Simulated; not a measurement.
# C₂HBCl₂: an energy map over angle Cl1–B2–C3 and angle H6–C3–C4

A grid of calculations on C2HBCl2, SMILES ClB1C=C1Cl, to see where the energy is lowest and how it rises around there.

Computed with an electronic-structure code. Level: RKS r2SCAN-D4/def2-SVP.

### Step 1. Where the work starts

6 atoms, charge 0, spin multiplicity 1.

Atoms are counted from 1 here; the program's logs count them from 0.

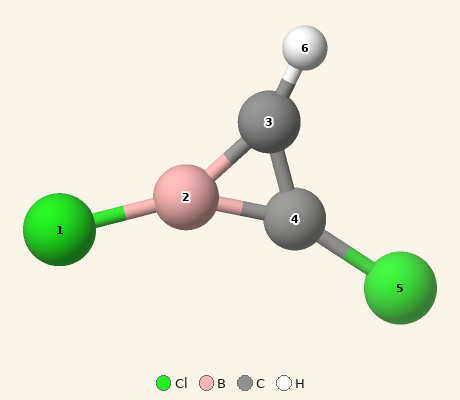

The starting geometry (chlorine green, boron pink, carbon grey, hydrogen white); atoms are numbered from 1 in the order of the file.

Coordinates:

```
Cl   -1.4490   -2.1896   -0.1084
B    -0.4611   -0.7667   -0.0020
C     0.6244    0.0331    0.6401
C    -0.0116    0.5826   -0.4368
Cl    0.0390    2.0147   -1.3666
H     1.4254    0.2714    1.3560
```

This geometry comes from a loose relaxation at PBE in a small basis, which is not shown.

### Step 2. The minimum at this level

File input.yaml:

```yaml
crystal:
  periodic: [false, false, false]
  atoms:
    - { symbol: Cl, position_ang: [-1.448953, -2.189565, -0.108416] }
    - { symbol: B, position_ang: [-0.461058, -0.766742, -0.002046] }
    - { symbol: C, position_ang: [0.624395, 0.033148, 0.640059] }
    - { symbol: C, position_ang: [-0.011624, 0.582637, -0.436765] }
    - { symbol: Cl, position_ang: [0.039025, 2.014707, -1.366582] }
    - { symbol: H, position_ang: [1.425385, 0.271435, 1.356012] }
basis:
  gaussian: { orbitals: def2-SVP }
hamiltonian:
  xc: r2scan
  dispersion: d4
output:
  forces: true
relax:
  f_tol: 0.003
  max_steps: 120
```

Command:

```
$ dft run input.yaml --threads 1 --pin off --max-ram 2560MiB --backend cpu --events-out ev --progress --plain --runs-dir out
```

Log:

```text
Warning: RAYON_NUM_THREADS=1 ignored (pool sized by the plan → 1); use --threads N
The last accepted step is kept in <dir> (removed where the run ends without a failure and the disk answers)
Engine: dft, aarch64-unknown-linux-gnu
Functional definition: r2SCAN
  parameter k0 = 0.174
  parameter k1 = 0.065
  parameter a1 = 4.9479
  exchange = r2scan_x(k0 = k0, k1 = k1, a1 = a1)
  correlation = r2scan_c
918 factors; their error is unknown
mean field evaluation 1: about -27790.9814 eV, gradient 5.2e1 eV
mean field evaluation 2: about -27778.4587 eV, gradient 8.2e1 eV
mean field evaluation 4: about -27798.0452 eV, gradient 9.2e0 eV
mean field evaluation 8: about -27798.2608 eV, gradient 1.4e-1 eV
mean field evaluation 16: about -27798.2099 eV, gradient 2.6e-4 eV
mean field -27798.20993232 eV, -1021.5653727094 hartree, gradient 8.2e-6 eV, S^2 0.000000; 0 other end points of the search recorded, 0 dependent functions left out
the calculation of the forces begins
reference -27798.20993916 eV, -1021.5653729606 hartree; 26, 26 occupied and 57, 57 virtual orbitals, 918 factors
relax step   1: F+E_penalty+E_count = -27798.24774576 eV  Δ(F+E_penalty+E_count) = +0.000e0 eV  max|allowed force component| = 3.415e-1 eV/Å  Δτ_max = 0.0000 Å  (30 SCF iters, accepted)
these checks for a lower state are left out or cut short: starts, cluster_reference, orbital_swaps, neighbouring_geometries, increment
918 factors; their error is unknown
mean field -27798.21467211 eV, -1021.5655468936 hartree, gradient 1.4e-5 eV, S^2 0.000000; 0 other end points of the search recorded, 0 dependent functions left out
the calculation of the forces begins
reference -27798.21467894 eV, -1021.5655471445 hartree; 26, 26 occupied and 57, 57 virtual orbitals, 918 factors
relax step   2: F+E_penalty+E_count = -27798.25252660 eV  Δ(F+E_penalty+E_count) = -4.781e-3 eV  max|allowed force component| = 1.220e-1 eV/Å  Δτ_max = 0.0090 Å  (33 SCF iters, accepted)
these checks for a lower state are left out or cut short: starts, cluster_reference, orbital_swaps, neighbouring_geometries, increment
918 factors; their error is unknown
mean field evaluation 32: about -27798.2154 eV, gradient 1.3e-5 eV
mean field -27798.21535459 eV, -1021.5655719740 hartree, gradient 1.3e-5 eV, S^2 0.000000; 0 other end points of the search recorded, 0 dependent functions left out
the calculation of the forces begins
reference -27798.21536141 eV, -1021.5655722249 hartree; 26, 26 occupied and 57, 57 virtual orbitals, 918 factors
relax step   3: F+E_penalty+E_count = -27798.25323505 eV  Δ(F+E_penalty+E_count) = -7.085e-4 eV  max|allowed force component| = 1.601e-2 eV/Å  Δτ_max = 0.0044 Å  (33 SCF iters, accepted)
these checks for a lower state are left out or cut short: starts, cluster_reference, orbital_swaps, neighbouring_geometries, increment
918 factors; their error is unknown
mean field -27798.21536253 eV, -1021.5655722657 hartree, gradient 4.5e-5 eV, S^2 0.000000; 0 other end points of the search recorded, 0 dependent functions left out
the calculation of the forces begins
reference -27798.21536935 eV, -1021.5655725166 hartree; 26, 26 occupied and 57, 57 virtual orbitals, 918 factors
relax step   4: F+E_penalty+E_count = -27798.25324312 eV  Δ(F+E_penalty+E_count) = -8.066e-6 eV  max|allowed force component| = 7.295e-3 eV/Å  Δτ_max = 0.0006 Å  (20 SCF iters, accepted)
these checks for a lower state are left out or cut short: starts, cluster_reference, orbital_swaps, neighbouring_geometries, increment
918 factors; their error is unknown
mean field -27798.21536685 eV, -1021.5655724247 hartree, gradient 2.7e-5 eV, S^2 0.000000; 0 other end points of the search recorded, 0 dependent functions left out
the calculation of the forces begins
reference -27798.21537368 eV, -1021.5655726755 hartree; 26, 26 occupied and 57, 57 virtual orbitals, 918 factors
relax step   5: F+E_penalty+E_count = -27798.25324670 eV  Δ(F+E_penalty+E_count) = -3.584e-6 eV  max|allowed force component| = 5.528e-3 eV/Å  Δτ_max = 0.0015 Å  (23 SCF iters, accepted)
these checks for a lower state are left out or cut short: starts, cluster_reference, orbital_swaps, neighbouring_geometries, increment
918 factors; their error is unknown
mean field -27798.21536839 eV, -1021.5655724810 hartree, gradient 3.2e-5 eV, S^2 0.000000; 0 other end points of the search recorded, 0 dependent functions left out
the calculation of the forces begins
reference -27798.21537521 eV, -1021.5655727319 hartree; 26, 26 occupied and 57, 57 virtual orbitals, 918 factors
relax step   6: F+E_penalty+E_count = -27798.25324817 eV  Δ(F+E_penalty+E_count) = -1.468e-6 eV  max|allowed force component| = 2.617e-4 eV/Å  Δτ_max = 0.0003 Å  (20 SCF iters, accepted)
918 factors; their error is unknown
mean field evaluation 64: about -27798.2154 eV, gradient 1.4e-3 eV
mean field -27798.21536839 eV, -1021.5655724810 hartree, gradient 3.2e-5 eV, S^2 0.000000; 1 other end points of the search recorded, 0 dependent functions left out
the calculation of the forces begins
reference -27798.21537521 eV, -1021.5655727319 hartree; 26, 26 occupied and 57, 57 virtual orbitals, 918 factors
Total energy: -27798.25325500 eV, -1021.5669647884 hartree
Atom 0 at    -1.443754    -2.184341    -0.106265 Å, force     0.000079     0.000117     0.000007 eV/Å
Atom 1 at    -0.459077    -0.763674    -0.002013 Å, force     0.000012    -0.000219     0.000169 eV/Å
Atom 2 at     0.620635     0.032596     0.636278 Å, force    -0.000168     0.000069    -0.000218 eV/Å
Atom 3 at    -0.012441     0.577092    -0.433885 Å, force    -0.000080    -0.000208     0.000027 eV/Å
Atom 4 at     0.044574     2.009032    -1.356550 Å, force     0.000086     0.000262    -0.000075 eV/Å
Atom 5 at     1.417232     0.274914     1.344697 Å, force     0.000071    -0.000021     0.000089 eV/Å
Dipole moment:     0.199156     0.088724     0.157747 e Å
```

Wall time 52 s (1 thread of Arm Neoverse N1, shared host); peak memory 0.13 GiB.

The steps of the relaxation:

```
step  energy from step 1 (eV)  largest force component (eV/Å)
   1                   0.0000                          0.3415
   2                  -0.0048                          0.1220
   3                  -0.0055                          0.0160
   4                  -0.0055                          0.0073
   5                  -0.0055                          0.0055
   6                  -0.0055                          0.0003
```

Distances of close pairs at the start and the end, largest changes first:

```
  bond  before (Å)  after (Å)  change (Å)
 B2–C4       1.487      1.478      -0.009
 C3–C4       1.366      1.357      -0.009
 B2–C3       1.493      1.486      -0.008
 C3–H6       1.100      1.093      -0.007
C4–Cl5       1.708      1.704      -0.004
Cl1–B2       1.735      1.732      -0.004
```

### Step 3. The grid

First coordinate, angle Cl1–B2–C3: 15 values from 106.5 to 179.0 °. Second coordinate, angle H6–C3–C4: 15 values from 104.6 to 174.6 °.

Nothing else is relaxed (all other coordinates rigid). Energies count from the relaxed molecule at the same level.

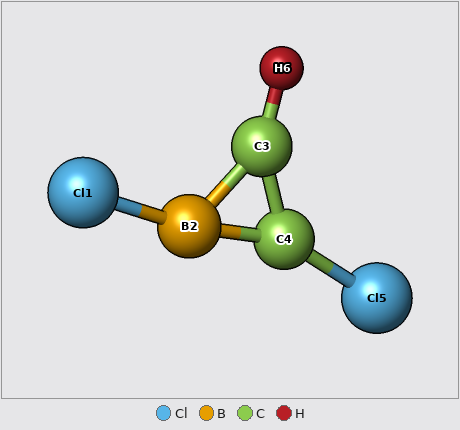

The geometry at angle Cl1–B2–C3 = 116.9°, angle H6–C3–C4 = 149.6°.

Of the runs on the grid, 3 are shown in the steps below; the others differ only in the two coordinates.

### Step 4. The run at angle Cl1–B2–C3 = 153.1°, angle H6–C3–C4 = 139.6°

File input.yaml:

```yaml
crystal:
  periodic: [false, false, false]
  atoms:
    - { symbol: Cl, position_ang: [-1.466388, -2.16503, -0.144418] }
    - { symbol: B, position_ang: [-0.459077, -0.763674, -0.002013] }
    - { symbol: C, position_ang: [0.620635, 0.032596, 0.636278] }
    - { symbol: C, position_ang: [-0.012441, 0.577092, -0.433885] }
    - { symbol: Cl, position_ang: [0.044574, 2.009032, -1.35655] }
    - { symbol: H, position_ang: [1.417297, 0.275331, 1.344482] }
basis:
  gaussian: { orbitals: def2-SVP }
hamiltonian:
  xc: r2scan
  dispersion: d4
output:
  forces: true
```

Command:

```
$ dft run input.yaml --threads 1 --pin off --max-ram 2560MiB --backend cpu --events-out ev --progress --plain --runs-dir out
```

Log:

```text
Warning: RAYON_NUM_THREADS=1 ignored (pool sized by the plan → 1); use --threads N
[... 7 set-up lines as earlier in the session ...]
918 factors; their error is unknown
mean field evaluation 1: about -27790.7937 eV, gradient 5.3e1 eV
mean field evaluation 2: about -27778.1744 eV, gradient 8.3e1 eV
mean field evaluation 4: about -27798.0679 eV, gradient 8.8e0 eV
mean field evaluation 8: about -27798.2644 eV, gradient 1.4e-1 eV
mean field evaluation 16: about -27798.2138 eV, gradient 2.5e-4 eV
mean field -27798.21380056 eV, -1021.5655148646 hartree, gradient 4.9e-5 eV, S^2 0.000000; 0 other end points of the search recorded, 0 dependent functions left out
the calculation of the forces begins
reference -27798.21380740 eV, -1021.5655151159 hartree; 26, 26 occupied and 57, 57 virtual orbitals, 918 factors
Total energy: -27798.25172159 eV, -1021.5669084367 hartree
Atom 0 at    -1.466388    -2.165030    -0.144418 Å, force     0.029415    -0.025552     0.049898 eV/Å
Atom 1 at    -0.459077    -0.763674    -0.002013 Å, force    -0.051937     0.044976    -0.087997 eV/Å
Atom 2 at     0.620635     0.032596     0.636278 Å, force     0.001075    -0.023893     0.017643 eV/Å
Atom 3 at    -0.012441     0.577092    -0.433885 Å, force     0.015448     0.015266     0.006428 eV/Å
Atom 4 at     0.044574     2.009032    -1.356550 Å, force     0.004209    -0.005374     0.008338 eV/Å
Atom 5 at     1.417297     0.275331     1.344482 Å, force     0.001790    -0.005423     0.005691 eV/Å
Dipole moment:     0.200564     0.087544     0.160105 e Å
```

Run time: 8.4 s. Hardware: 1 thread of Arm Neoverse N1, shared host; peak memory 0.12 GiB.

That is 0.035 kcal/mol from the zero.

### Step 5. The run at angle Cl1–B2–C3 = 116.9°, angle H6–C3–C4 = 149.6°

File input.yaml:

```yaml
crystal:
  periodic: [false, false, false]
  atoms:
    - { symbol: Cl, position_ang: [-0.801755, -2.31433, 0.688486] }
    - { symbol: B, position_ang: [-0.459077, -0.763674, -0.002013] }
    - { symbol: C, position_ang: [0.620635, 0.032596, 0.636278] }
    - { symbol: C, position_ang: [-0.012441, 0.577092, -0.433885] }
    - { symbol: Cl, position_ang: [0.044574, 2.009032, -1.35655] }
    - { symbol: H, position_ang: [1.379254, 0.104623, 1.420148] }
basis:
  gaussian: { orbitals: def2-SVP }
hamiltonian:
  xc: r2scan
  dispersion: d4
output:
  forces: true
```

Command:

```
$ dft run input.yaml --threads 1 --pin off --max-ram 2560MiB --backend cpu --events-out ev --progress --plain --runs-dir out
```

Log:

```text
Warning: RAYON_NUM_THREADS=1 ignored (pool sized by the plan → 1); use --threads N
[... 7 set-up lines as earlier in the session ...]
918 factors; their error is unknown
mean field evaluation 1: about -27789.8285 eV, gradient 5.4e1 eV
mean field evaluation 2: about -27776.1559 eV, gradient 8.5e1 eV
mean field evaluation 4: about -27797.0759 eV, gradient 1.2e1 eV
mean field evaluation 8: about -27797.4412 eV, gradient 1.9e-1 eV
mean field evaluation 16: about -27797.3918 eV, gradient 5.9e-4 eV
mean field -27797.39184582 eV, -1021.5353085851 hartree, gradient 9.5e-6 eV, S^2 0.000000; 0 other end points of the search recorded, 0 dependent functions left out
the calculation of the forces begins
reference -27797.39185285 eV, -1021.5353088433 hartree; 26, 26 occupied and 57, 57 virtual orbitals, 918 factors
Total energy: -27797.42958811 eV, -1021.5366955886 hartree
Atom 0 at    -0.801755    -2.314330     0.688486 Å, force    -1.303764    -0.988552    -0.752134 eV/Å
Atom 1 at    -0.459077    -0.763674    -0.002013 Å, force     1.233506    -0.306566     1.566095 eV/Å
Atom 2 at     0.620635     0.032596     0.636278 Å, force    -0.179345     0.894186    -0.812275 eV/Å
Atom 3 at    -0.012441     0.577092    -0.433885 Å, force     0.387183    -0.146110     0.525865 eV/Å
Atom 4 at     0.044574     2.009032    -1.356550 Å, force    -0.152183     0.191715    -0.299094 eV/Å
Atom 5 at     1.379254     0.104623     1.420148 Å, force     0.014603     0.355327    -0.228457 eV/Å
Dipole moment:     0.170736     0.079682     0.132746 e Å
```

Run time: 8.7 s. Hardware: 1 thread of Arm Neoverse N1, shared host; peak memory 0.12 GiB.

Energy on the map's scale: 19.0 kcal/mol.

### Step 6. Grid point angle Cl1–B2–C3 = 127.2°, angle H6–C3–C4 = 154.6°

File input.yaml:

```yaml
crystal:
  periodic: [false, false, false]
  atoms:
    - { symbol: Cl, position_ang: [-1.017473, -2.334764, 0.465556] }
    - { symbol: B, position_ang: [-0.459077, -0.763674, -0.002013] }
    - { symbol: C, position_ang: [0.620635, 0.032596, 0.636278] }
    - { symbol: C, position_ang: [-0.012441, 0.577092, -0.433885] }
    - { symbol: Cl, position_ang: [0.044574, 2.009032, -1.35655] }
    - { symbol: H, position_ang: [1.351489, 0.01812, 1.449166] }
basis:
  gaussian: { orbitals: def2-SVP }
hamiltonian:
  xc: r2scan
  dispersion: d4
output:
  forces: true
```

Command:

```
$ dft run input.yaml --threads 1 --pin off --max-ram 2560MiB --backend cpu --events-out ev --progress --plain --runs-dir out
```

Log:

```text
Warning: RAYON_NUM_THREADS=1 ignored (pool sized by the plan → 1); use --threads N
[... 7 set-up lines as earlier in the session ...]
918 factors; their error is unknown
mean field evaluation 1: about -27790.2478 eV, gradient 5.3e1 eV
mean field evaluation 2: about -27777.0021 eV, gradient 8.4e1 eV
mean field evaluation 4: about -27797.4668 eV, gradient 1.1e1 eV
mean field evaluation 8: about -27797.7925 eV, gradient 2.0e-1 eV
mean field evaluation 16: about -27797.7430 eV, gradient 5.0e-4 eV
mean field -27797.74303808 eV, -1021.5482146626 hartree, gradient 9.2e-6 eV, S^2 0.000000; 0 other end points of the search recorded, 0 dependent functions left out
the calculation of the forces begins
reference -27797.74304511 eV, -1021.5482149208 hartree; 26, 26 occupied and 57, 57 virtual orbitals, 918 factors
Total energy: -27797.78071100 eV, -1021.5495991169 hartree
Atom 0 at    -1.017473    -2.334764     0.465556 Å, force    -0.803980    -0.336136    -0.651976 eV/Å
Atom 1 at    -0.459077    -0.763674    -0.002013 Å, force     0.815483    -0.258642     1.073875 eV/Å
Atom 2 at     0.620635     0.032596     0.636278 Å, force    -0.353579    -0.080921    -0.332743 eV/Å
Atom 3 at    -0.012441     0.577092    -0.433885 Å, force     0.299348    -0.120692     0.411877 eV/Å
Atom 4 at     0.044574     2.009032    -1.356550 Å, force    -0.087158     0.187864    -0.225006 eV/Å
Atom 5 at     1.351489     0.018120     1.449166 Å, force     0.129886     0.608527    -0.276027 eV/Å
Dipole moment:     0.176952     0.056439     0.155568 e Å
```

It took 8.3 s on 1 thread of Arm Neoverse N1, shared host; peak memory 0.12 GiB.

Energy on the map's scale: 10.9 kcal/mol.

(Continued in part 2 of 2.)
